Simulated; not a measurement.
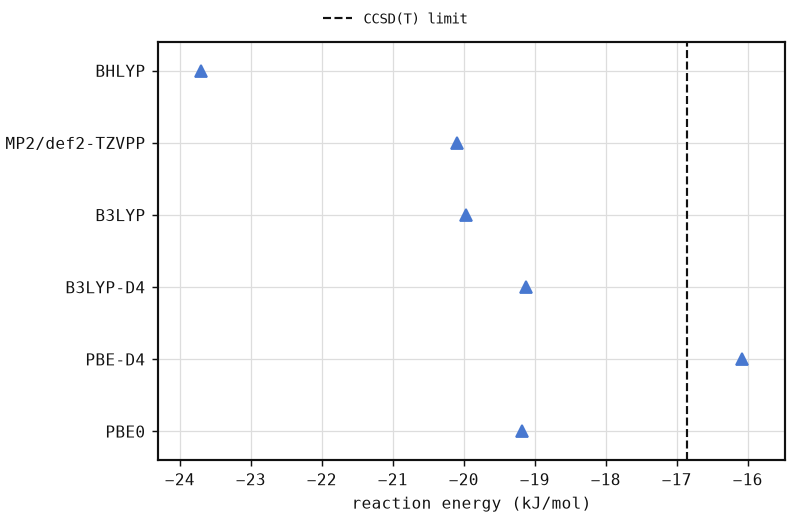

Electronic reaction energy of BGeH₃F₂ (F[BH][GeH2][F]) + CH₃F (CF) → CH₃BF₂ (FBCF) + GeH₃F ([F][GeH3]) (SMILES in brackets) at several levels (functionals in def2-TZVPP unless a basis is named), isolated molecules at PBE0-D4 triple-zeta geometries, minima by their frequencies, no zero-point or thermal terms. The line is frozen-core CCSD(T) at the basis limit (MP2 extrapolated from triple and quadruple zeta, plus CCSD(T) less MP2 in a smaller set). No dispersion term is added to BHLYP, B3LYP and PBE0. The distance of MP2/def2-TZVPP to the limit includes basis error.

What range do the values span, the line included?

From −23.7 kJ/mol (BHLYP) to −16.1 kJ/mol (PBE-D4).

What do zero-point energy and temperature add?

Zero-point change −5.6 kJ/mol; at 298.15 K and 1 bar the CCSD(T) limit plus thermal terms gives an enthalpy of reaction of −24.5 and a free energy of −21.3 kJ/mol (harmonic PBE0-D4 modes, ideal gas).

Known limits of this run: no scalar relativity up to krypton; outer-core shells are correlated without core-valence functions, which makes the correlated values less sure; one conformer of each flexible molecule.
